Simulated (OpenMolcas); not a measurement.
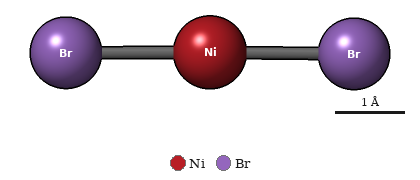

**Figure 1.** The input geometry (ball-and-stick view, seen at a tilt). Sticks mark near contacts.

# Single-point calculation of NiBr2 (part 1 of 2)

NiBr2, computed with CASPT2/ANO-RCC-VDZP, DKH2 (OpenMolcas 26.06).

The geometry is that of the parent species in another charge or spin state. The geometry comes from this level: GFN2-xTB.

What the program printed:
```
--- Start Module: gateway ---

                                              &GATEWAY

                       available to each process: 1.9 GB of memory, 1 thread

++    Symmetry information:
      ---------------------

                    Character Table for C1

                             E
                    a        1  x, y, xy, Rz, z, xz, Ry, yz, Rx, I
--

++    Basis set information:
      ----------------------

      Basis set label: NI.ANO-RCC...5S4P2D1F.

      Electronic valence basis set:
      ------------------
      Associated Effective Charge  28.000000 au
      Associated Actual Charge     28.000000 au
      Nuclear Model: Point charge

      Shell  nPrim  nBasis  Cartesian Spherical Contaminant
         s      21       5        X
         p      15       4        X
         d      10       2                 X
         f       6       1                 X

      Basis set label: BR.ANO-RCC...5S4P2D.

      Electronic valence basis set:
      ------------------
      Associated Effective Charge  35.000000 au
      Associated Actual Charge     35.000000 au
      Nuclear Model: Point charge

      Shell  nPrim  nBasis  Cartesian Spherical Contaminant
         s      20       5        X
         p      17       4        X
         d      11       2                 X
--

++    Molecular structure info:
      -------------------------

                    ************************************************
                    **** Cartesian Coordinates / bohr, angstrom ****
                    ************************************************

     Center  Label                x              y              z                     x              y              z
        1      NI1             -0.016535      -0.009543       0.000189             -0.008750      -0.005050       0.000100
        2      BR2             -0.021505      -0.031955       3.965723             -0.011380      -0.016910       2.098570
        3      BR3              0.038021       0.041498      -3.965893              0.020120       0.021960      -2.098660

                    ***************************************
                    *    InterNuclear Distances / bohr    *
                    ***************************************

               1 NI1           2 BR2           3 BR3
    1 NI1      0.000000
    2 BR2      3.965600        0.000000
    3 BR3      3.966785        7.932179        0.000000

                    *******************************************
                    *    InterNuclear Distances / angstrom    *
                    *******************************************

               1 NI1           2 BR2           3 BR3
    1 NI1      0.000000
    2 BR2      2.098505        0.000000
    3 BR3      2.099132        4.197528        0.000000
--

            Nuclear Potential Energy            648.61095784 au

--- Stop Module: gateway /rc=_RC_ALL_IS_WELL_ ---
--- Module gateway spent 4 seconds ---

--- Start Module: seward ---

                                              &SEWARD

                       available to each process: 1.9 GB of memory, 1 thread

               SEWARD will generate:
                  Multipole Moment integrals up to order  2
                  Kinetic Energy integrals
                  Nuclear Attraction integrals (point charge)
                  One-Electron Hamiltonian integrals
                  Velocity integrals
                  Relativistic Douglas-Kroll-Hess integrals:
                    - Parametrization         : EXP
                    - DKH order of Hamiltonian: 2
                    - DKH order of Properties : 0
                         - multipole moment operators
                         - electric potential operators
                         - contact operators
                  Orbital angular momentum around (  0.0016   0.0009  -0.0000 )
                  Velocity quadrupole around (  0.0016   0.0009  -0.0000 )
                  Atomic mean-field integrals
                  RI decomposed two-electron repulsion integrals stored Cholesky style
                   - acCD auxiliary basis
                   - CD Threshold:   1.00E-04

                   Integrals are discarded if absolute value <: 1.00E-14
                   Integral cutoff threshold is set to       <: 1.00E-16

            Nuclear Potential Energy            648.61095784 au

      Basis set specifications :
      Symmetry species         a
      Basis functions           88

--- Stop Module: seward /rc=_RC_ALL_IS_WELL_ ---
--- Module seward spent 4 seconds ---

--- Start Module: rasscf ---

                                              &RASSCF

                       available to each process: 1.9 GB of memory, 1 thread

      Header of the ONEINT file:
      --------------------------

      OrdInt status: non-squared

      Cartesian coordinates in angstrom:
      -----------------------------------------------------
      No.  Label        X            Y            Z
      -----------------------------------------------------
       1   NI1       -0.00875000  -0.00505000   0.00010000
       2   BR2       -0.01138000  -0.01691000   2.09857000
       3   BR3        0.02012000   0.02196000  -2.09866000
      -----------------------------------------------------
      Nuclear repulsion energy =  648.61095784

++    Wave function specifications:
      -----------------------------

      Number of closed shell electrons          84
      Number of electrons in active shells      14
      Max number of holes in RAS1 space          0
      Max nr of electrons in RAS3 space          0
      Number of inactive orbitals               42
      Number of active orbitals                  8
      Number of secondary orbitals              38
      Spin quantum number                      0.0
      State symmetry                             1
--

++    Orbital specifications:
      -----------------------

      Symmetry species                           1
                                                 a
      Frozen orbitals                            0
      Inactive orbitals                         42
      Active orbitals                            8
      RAS1 orbitals                              0
      RAS2 orbitals                              8
      RAS3 orbitals                              0
      Secondary orbitals                        38
      Deleted orbitals                           0
      Number of basis functions                 88
--

++    CI expansion specifications:
      ----------------------------

      Number of CSFs                            36
      Number of spin combinations               36
      Number of determinants                    64
      Number of root(s) required                 1
      Root chosen for geometry opt.              1
      CI root used                               1

      highest root included in the CI            1
      max. size of the explicit Hamiltonian     36
--

++    Optimization specifications:
      ----------------------------

      RASSCF algorithm: LK RI/DF
      Maximum number of macro iterations       200
      Maximum number of SX iterations          100
      Threshold for RASSCF energy            1.000E-08
      Threshold for max MO rotation          1.000E-01
      Threshold for max BLB element          1.000E-04
      Level shift parameter                  5.000E-01
      Make Quasi-Newton update
--

      The MO-coefficients are taken from the file:
      step2.RasOrb
      Title: RASSCF average (pseudo-natural) orbitals

      Total molecular charge    0.00

      ************************************************************************************************************************
      *                                            Wave function control section                                             *
      ************************************************************************************************************************

                                         RASSCF iterations: Energy and convergence statistics
                                         ----------------------------------------------------

          iter iter root      energy       change     param      element    value   shift minimum  type update hh:mm:ss
 Nr of preliminary CI iterations:   1
      Total energies have been shifted. Add                -6000.00 au
        1   1   14    1  -727.74306409    0.00E+00  -3.15E-01*  24  46 1 -9.14E-02*  0.60   0.00    SX    NO    0:00:00
        2   1   25    1  -727.74811345   -5.05E-03* -2.32E-02   12  46 1 -2.93E-02*  0.61   0.00    SX    NO    0:00:00
        3   1   25    1  -727.74823927   -1.26E-04* -6.70E-03   25  81 1 -6.39E-03*  0.61   0.00    SX    NO    0:00:00
        4   1   25    1  -727.74826986   -3.06E-05*  9.51E-03   27  80 1 -3.49E-03*  0.61   0.00    SX    NO    0:00:00
        5   1   22    1  -727.74827825   -8.39E-06*  4.55E-03   25  81 1 -2.33E-03*  0.61   0.76    QN   YES    0:00:00
        6   1   22    1  -727.74828258   -4.32E-06*  2.93E-03   12  46 1 -7.83E-04*  0.61   1.65    LS   YES    0:00:00
        7   1   22    1  -727.74828352   -9.39E-07* -5.04E-03   25  88 1 -4.41E-04*  0.61   1.07    QN   YES    0:00:00
        8   1   22    1  -727.74828422   -7.05E-07* -9.81E-02   25  88 1 -2.25E-04*  0.61   2.50    QN   YES    0:00:00
        9   1   28    1  -727.74830273   -1.85E-05*  7.30E-02   12  46 1  6.60E-03*  0.61   2.08    SX   YES    0:00:00
       10   1   32    1  -727.74843634   -1.34E-04* -3.04E-01*  12  46 1  3.53E-03*  0.61   2.50    QN   YES    0:00:00
       11   1   35    1  -727.74863571   -1.99E-04*  2.22E-01*  48  75 1 -2.40E-02*  0.62   0.66    QN   YES    0:00:00
       12   1   26    1  -727.74836599    2.70E-04*  1.39E-01*  48  75 1 -1.22E-02*  0.62  -0.50    LS   YES    0:00:00
       13   1   26    1  -727.74851954   -1.54E-04*  1.36E-01*  48  75 1 -1.95E-02*  0.62   2.50    SX   YES    0:00:00
       14   1   19    1  -727.74963112   -1.11E-03*  1.20E-01*  12  46 1 -8.41E-03*  0.61   2.50    LS   YES    0:00:00
       15   1   17    1  -727.75045145   -8.20E-04*  1.11E-01*  47  74 1 -1.17E-02*  0.61   2.50    LS   YES    0:00:00
       16   1   18    1  -727.75101093   -5.59E-04* -2.65E-01*  25  81 1 -2.37E-02*  0.60   2.46    QN   YES    0:00:00
       17   1   19    1  -727.74975322    1.26E-03* -3.27E-01*  25  81 1 -2.36E-02*  0.60  -0.50    QN   YES    0:00:00
       18   1   20    1  -727.75131727   -1.56E-03* -3.39E-01*  25  81 1 -2.48E-02*  0.60   2.49    QN   YES    0:00:00
       19   1   30    1  -727.75251464   -1.20E-03*  2.09E-01*  47  74 1 -2.51E-02*  0.60   1.51    QN   YES    0:00:00
       20   1   34    1  -727.75322737   -7.13E-04* -2.02E-01*  45  79 1  2.30E-02*  0.60   2.06    QN   YES    0:00:00
       21   1   26    1  -727.75375390   -5.27E-04* -1.35E-01*  45  79 1  1.63E-02*  0.61   2.04    LS   YES    0:00:00
       22   1   20    1  -727.75390991   -1.56E-04* -2.35E-01*  45  79 1  1.18E-02*  0.61   1.49    QN   YES    0:00:00
       23   1   20    1  -727.75409564   -1.86E-04* -2.91E-01*  12  46 1 -7.92E-03*  0.62   2.07    QN   YES    0:00:00
       24   1   16    1  -727.75424470   -1.49E-04*  1.78E-01*  12  46 1 -5.43E-03*  0.62   1.58    QN   YES    0:00:00
       25   1   17    1  -727.75429707   -5.24E-05*  1.04E-01*  45  63 1  3.61E-03*  0.62   1.44    QN   YES    0:00:00
       26   1   14    1  -727.75431158   -1.45E-05*  5.80E-02   45  79 1 -2.15E-03*  0.62   1.39    QN   YES    0:00:00
       27   1   18    1  -727.75431701   -5.42E-06*  6.14E-02   45  79 1 -1.72E-03*  0.62   1.85    QN   YES    0:00:00
       28   1   17    1  -727.75432133   -4.33E-06*  6.01E-02   12  46 1  1.28E-03*  0.61   1.80    QN   YES    0:00:00
       29   1   15    1  -727.75432439   -3.06E-06*  5.12E-02   12  46 1  1.11E-03*  0.61   1.73    QN   YES    0:00:00
       30   1   16    1  -727.75432616   -1.77E-06* -3.37E-02   12  46 1  7.05E-04*  0.61   1.64    QN   YES    0:00:00
       31   1   13    1  -727.75432700   -8.42E-07* -1.54E-02   12  46 1  2.70E-04*  0.61   1.52    QN   YES    0:00:00
       32   1   13    1  -727.75432730   -2.98E-07*  3.86E-03   45  63 1  1.24E-04*  0.62   1.42    QN   YES    0:00:00
       33   1   10    1  -727.75432737   -7.54E-08* -1.59E-03   45  63 1  8.85E-05   0.62   1.36    QN   YES    0:00:00
       34   1    7    1  -727.75432739   -1.91E-08* -1.41E-03   12  46 1 -3.28E-05   0.62   1.36    QN   YES    0:00:00
       35   1    7    1  -727.75432740   -8.40E-09  -1.47E-03   45  63 1 -1.57E-05   0.62   1.19    QN   YES    0:00:00
      Convergence after 35 iterations
       36   1    7    1  -727.75432740   -3.62E-09  -1.47E-03   45  63 1 -2.75E-05   0.62   1.19    QN   YES    0:00:00

      ************************************************************************************************************************
                                                      Wave function printout:
                       occupation of active orbitals, and spin coupling of open shells (u,d: Spin up or down)
      ************************************************************************************************************************

      Note: transformation to natural orbitals
      has been made, which may change the order of the CSFs.

      printout of CI-coefficients larger than  0.05 for root  1
      energy=   -6727.754327
      conf/sym  11111111     Coeff  Weight
             1  22222220  -0.53228 0.28332
             5  22222202   0.52085 0.27129
             8  22222022   0.47330 0.22401
            27  22202222  -0.46909 0.22005

      Natural orbitals and occupation numbers for root  1
      sym 1:   2.000000   1.998832   1.998844   1.559907   1.999656   1.551973   1.457426   1.433362

      ************************************************************************************************************************
      *                                                    Final results                                                     *
      ************************************************************************************************************************

++    Final optimization conditions:
      ------------------------------

      Average CI energy                           -6727.75432740
      RASSCF energy for state  1                  -6727.75432740
      Super-CI energy                                -0.00000000
      RASSCF energy change                           -0.00000000
      Max change in MO coefficients               1.279E-03
      Max non-diagonal density matrix element    -1.473E-03
      Maximum BLB matrix element                 -2.750E-05
      (orbital pair  45,  63 in symmetry   1)
      Norm of electronic gradient            6.291E-05
--

      Final state energy(ies):
      ------------------------

::    RASSCF root number  1 Total energy:  -6727.75432740
      Von Neumann Entropy (Root   1) =  1.24265

      Mulliken population analysis for root number:  1
      -----------------------------------------------

++    Molecular charges:
      ------------------

      Mulliken charges per centre
      ---------------------------

                NI1     BR2     BR3
      Total   27.1652 35.4173 35.4175

      N-E      0.8348 -0.4173 -0.4175

      Total electronic charge=   98.000000

      Total            charge=   -0.000000
--

      Expectation values of various properties for root number:  1
      -----------------------------------------------------------

++    Molecular properties:
      ---------------------
```

Cost: the OpenMolcas run behind this (3 atoms in its input) took 25 s on one thread of Arm Neoverse V1. Command: `pymolcas step7.inp > step7.log`. The host was shared with other jobs.
